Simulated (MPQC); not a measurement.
# CH2OS (SMILES OC=S): levels of theory compared

We compute a comparison of 5 runs (HF/STO-3G, HF/3-21G, HF/def2-SVP, PBE0/def2-SVP, BP86/6-311+G**) of CH2OS. 

The results are computed with MPQC 2.3.1.

1 further run of the same task is left out (it didn't finish).

## (1) The system as given

The species is CH2OS (5 atoms), meant as a singlet with charge 0. SMILES: `OC=S`. The coordinates come from a GFN2-xTB relaxation. This is one conformer, not always the lowest.

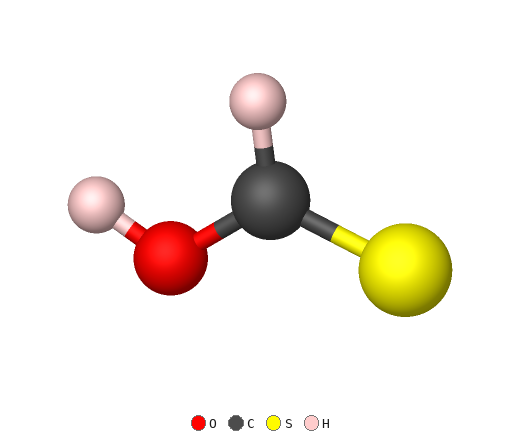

The structure, seen from a chosen angle (oxygen red, carbon dark grey, sulfur yellow, hydrogen pink).

## (2) Energy and gradient at HF/STO-3G (run 1)

Input file mol.in:

```
% emacs should use -*- KeyVal -*- mode
molecule<Molecule>: (
   symmetry = c1
   unit = angstrom
   { atoms geometry } = {
      O  [ -0.960170 -0.252220 0.093160 ]
      C  [ 0.342110 0.010200 0.078820 ]
      S  [ 1.360770 -0.580020 1.179250 ]
      H  [ -1.448150 0.168350 -0.627470 ]
      H  [ 0.705440 0.653690 -0.723760 ]
   }
)
basis<GaussianBasisSet>: (
   name = "STO-3G"
   molecule = $:molecule
   basisdir = "."
   puream = yes
)
mpqc: (
   checkpoint = no
   savestate = no
   restart = no
   do_energy = yes
   do_gradient = yes
   optimize = no
   mole<CLHF>: (
      molecule = $:molecule
      basis = $:basis
      total_charge = 0
      memory = 1000000000
      print_evals = yes
      print_npa = yes
      maxiter = 120
      value_accuracy = 1e-08
      guess_wavefunction<CLHF>: (
         molecule = $:molecule
         total_charge = 0
         memory = 1000000000
         value_accuracy = 1e-3
         basis<GaussianBasisSet>: (
            name = "STO-3G"
            molecule = $:molecule
         )
      )
   )
)
```

The basis set STO-3G is read from a file made from the Basis Set Exchange's data (not shown).

Launch:

```sh
mpqc -o mol.out mol.in
```

Output:

```text
MPQC: Massively Parallel Quantum Chemistry
[...]
      CLSCF::init: total charge = 0
[...]
      nbasis = 21
[...]
      iter     1 energy = -504.9727536402 delta = 4.98258e-01
[...]
  LUMO is    17   A =   0.238769
  total scf energy = -505.5184349036
[...]
Value of the MolecularEnergy: -505.5184349036
  Gradient of the MolecularEnergy:
      1    0.0443533937
      2    0.0278666110
      3   -0.0270197939
      4   -0.0713677576
      5    0.0023442296
      6   -0.0224074851
      7    0.0185277695
      8   -0.0087520498
      9    0.0171827511
     10    0.0022433613
     11   -0.0161589172
     12    0.0232062457
[...]
      symmetry = c1
[...]
```

Run time: 0.22 s. Hardware: 1 thread of Arm Neoverse V1, shared host.

## (3) Energy and forces at HF/3-21G (run 2)

Input file mol.in:

```
% CH2OS
molecule<Molecule>: (
  symmetry = c1
  unit = bohr
  { atoms geometry } = {
    O  [ -1.81445833    -0.47662672     0.17604689 ]
    C  [ 0.64649420     0.01927521     0.14894821 ]
    S  [ 2.57148262    -1.09607895     2.22845953 ]
    H  [ -2.73660689     0.31813539    -1.18574645 ]
    H  [ 1.33308840     1.23529507    -1.36770818 ]
  }
)
basis<GaussianBasisSet>: (
  name = "3-21G"
  molecule = $:molecule
  basisdir = "."
  puream = yes
)
mpqc: (
  checkpoint = no
  savestate = no
  restart = no
  do_energy = yes
  do_gradient = yes
  optimize = no
  mole<CLHF>: (
    molecule = $:molecule
    basis = $:basis
    total_charge = 0
    memory = 1000000000
    print_evals = yes
    print_npa = yes
    maxiter = 120
    value_accuracy = 1e-08
    guess_wavefunction<CLHF>: (
      molecule = $:molecule
      total_charge = 0
      memory = 1000000000
      value_accuracy = 1e-3
      basis<GaussianBasisSet>: (
        name = "STO-3G"
        molecule = $:molecule
      )
    )
  )
)
```

The basis set 3-21G is read from a file made from the Basis Set Exchange's data (not shown).

Launch:

```sh
mpqc mol.in > mol.out
```

Output:

```text
MPQC: Massively Parallel Quantum Chemistry
[...]
      CLSCF::init: total charge = 0
[...]
      nbasis = 21
[...]
      iter     1 energy = -504.9727535406 delta = 4.98258e-01
[...]
  LUMO is    17   A =   0.084440
  total scf energy = -508.7841183446
[...]
Value of the MolecularEnergy: -508.7841183446
  Gradient of the MolecularEnergy:
      1    0.0097568439
      2   -0.0026941835
      3    0.0063546732
      4    0.0018949313
      5   -0.0153800155
      6    0.0222164067
      7   -0.0227281594
      8    0.0118223827
      9   -0.0227328704
     10    0.0035396052
     11    0.0007239945
     12   -0.0000622843
[...]
      symmetry = c1
[...]
```

Run time: 0.91 s. Hardware: 1 thread of Arm Neoverse V1, shared host.

Runs 3 to 4 aren't shown in full; the table further down has their settings and results.

## (4) Energy and forces at BP86/6-311+G(d,p) (run 5)

Input file input.in:

```
% CH2OS
molecule<Molecule>: (
    symmetry = c1
    unit = angstrom
    { atoms geometry } = {
        O  [ -0.960170 -0.252220 0.093160 ]
        C  [ 0.342110 0.010200 0.078820 ]
        S  [ 1.360770 -0.580020 1.179250 ]
        H  [ -1.448150 0.168350 -0.627470 ]
        H  [ 0.705440 0.653690 -0.723760 ]
    }
)
basis<GaussianBasisSet>: (
    name = "6-311+G**"
    molecule = $:molecule
    basisdir = "."
    puream = yes
)
mpqc: (
    checkpoint = no
    savestate = no
    restart = no
    do_energy = yes
    do_gradient = yes
    optimize = no
    mole<CLKS>: (
        molecule = $:molecule
        basis = $:basis
        total_charge = 0
        memory = 1000000000
        print_evals = yes
        print_npa = yes
        maxiter = 120
        value_accuracy = 1e-08
        functional<StdDenFunctional>: ( name = "BP86" )
        integrator<RadialAngularIntegrator>: ( grid = xfine )
        guess_wavefunction<CLHF>: (
            molecule = $:molecule
            total_charge = 0
            memory = 1000000000
            value_accuracy = 1e-3
            basis<GaussianBasisSet>: (
                name = "3-21G"
                molecule = $:molecule
            )
        )
    )
)
```

The basis set 6-311+G** is read from a file made from the Basis Set Exchange's data (not shown).

Launch:

```sh
mpqc input.in > input.out
```

Output:

```text
MPQC: Massively Parallel Quantum Chemistry
[...]
      CLSCF::init: total charge = 0
[...]
      nbasis = 35
[...]
      iter     1 energy = -507.3281261566 delta = 2.47250e-01
[...]
  Integrated electron density error = 0.000323173639
  iter     1 energy = -512.4308086902 delta = 7.82859e-02
  Integrated electron density error = -0.000063691196
  iter     2 energy = -512.7213355203 delta = 2.69608e-02
[...]
  Integrated electron density error = -0.000000146610
  iter    16 energy = -512.7958213759 delta = 1.31558e-07
  Integrated electron density error = -0.000000146610
  iter    17 energy = -512.7958213759 delta = 6.41697e-08
  Integrated electron density error = -0.000000146610
  iter    18 energy = -512.7958213759 delta = 2.51887e-08
[...]
  LUMO is    17   A =  -0.101013
  total scf energy = -512.7958213759
[...]
  Integrated electron density error = -0.000000146327
  Total Gradient:
[...]
Value of the MolecularEnergy: -512.7958213759
  Gradient of the MolecularEnergy:
      1    0.0161275327
      2    0.0097101919
      3   -0.0092564725
      4   -0.0082554969
      5   -0.0042034799
      6    0.0037843272
      7   -0.0107928686
      8    0.0062403605
      9   -0.0116912871
     10    0.0006698499
     11   -0.0066161479
     12    0.0094290514
[...]
        symmetry = c1
[...]
```

It took 81 s on 1 thread of Arm Neoverse V1, shared host; peak memory 0.53 GiB.

## (5) The series

```tsv
run	level	starting guess	integration grid	energy (Eh)	HOMO energy (eV)	LUMO energy (eV)	HOMO–LUMO gap (eV)	wall time
1	HF/STO-3G	STO-3G	–	-505.518435	-6.17	6.50	12.67	0.22 s
2	HF/3-21G	STO-3G	–	-508.784118	-9.54	2.30	11.84	0.91 s
3	HF/def2-SVP	MINI (Huzinaga)	–	-511.182011	-9.38	2.48	11.86	4.2 s
4	PBE0/def2-SVP	STO-2G	xfine	-512.223656	-6.48	-1.36	5.12	25 s
5	BP86/6-311+G**	3-21G	xfine	-512.795821	-5.69	-2.75	2.94	81 s
```

## (6) What came out

| quantity | value |
| --- | --- |
| run 5: total energy | -512.79582 Eh |
| run 5: HOMO energy | -5.69 eV |
| run 5: LUMO energy | -2.75 eV |
| run 5: HOMO–LUMO gap | 2.94 eV |
| run 5: largest force on an atom | 1.079 eV/Å |

What this shows: The HOMO–LUMO gap runs from 2.94 eV (BP86/6-311+G**) to 12.67 eV (HF/STO-3G). The two ends differ in method and basis. Totals of different functionals can't be ranked against each other. In run 1 the basis is minimal, so the values are rough. All runs together took 1.9 min, the longest 81 s.
